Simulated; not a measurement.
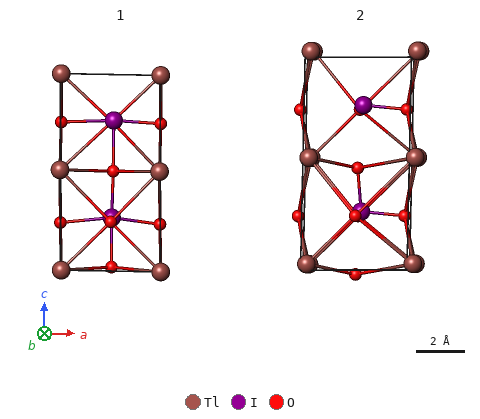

Two geometries of solid TlIO3 (built on the KZnF3-221 type type), drawn at one scale. One is the start of a relaxation, the other its converged end. Style: ball-and-stick. Shown: the cell of the calculation, along the b axis.

All numbers below come from DFT, PBEsol, plane waves, PAW. Settings: plane-wave cutoff 420 eV; k-point mesh 4 × 4 × 2; occupations fermi dirac; smearing width 0.05 eV; no spin polarisation; cell and atoms relaxed; force threshold 0.01 eV/Å; at most 120 steps.

Question: Which one is relaxed?

Answer: Structure 2 is the relaxed one. Case: shaken. A Tl atom moves most relative to the cell: 0.40 Å along [2 2 1]. Largest moves by element: Tl 0.40 Å, O 0.36 Å, I 0.18 Å. Cell: a 4.173 → 4.462 Å (+6.9 %), b 4.228 → 4.463 Å (+5.5 %), c 8.240 → 8.924 Å (+8.3 %), α 88.4° → 88.6°, β 91.1° → 88.6°, γ 91.4° → 88.6°. Volume +22.2 %. Some distances before and after: O–Tl 2.812 → 3.546 Å, O–Tl 2.881 → 3.547 Å, O–Tl 2.921 → 3.548 Å, O–Tl 2.959 → 3.548 Å. Among the angles between lasting bonds that change: O–I–O 87.6° → 99.7°, O–I–O 92.7° → 99.7°, O–I–O 94.1° → 99.7°. The space group (tolerance 0.01 Å) goes from P1 (No. 1) to R3m (No. 160). The energy falls by 2.130 eV per cell of the calculation in 14 accepted moves (17 points after the start). Largest force component: 1.7 eV/Å at the start, 0.0012 eV/Å at the end. Pressure: 4.69 GPa at the start and 0.01 GPa at the end. At 3 points the geometry stayed and the basis and grid were re-selected for the new cell (energy shift of 0.184 eV per cell of the calculation at most each time).

Run time: the PBEsol relaxation behind this (10 atoms in its input) took 3.9 min of wall time on 2 threads of Intel Xeon at 2.5 GHz (Skylake/Cascade Lake), with a peak memory of 0.53 GiB. Command: `dft run input.yaml --threads 2 --pin off --max-ram 2211MiB --backend cpu --events-out ev --progress --plain --runs-dir out`. The host was shared with other jobs. The program was a development build.
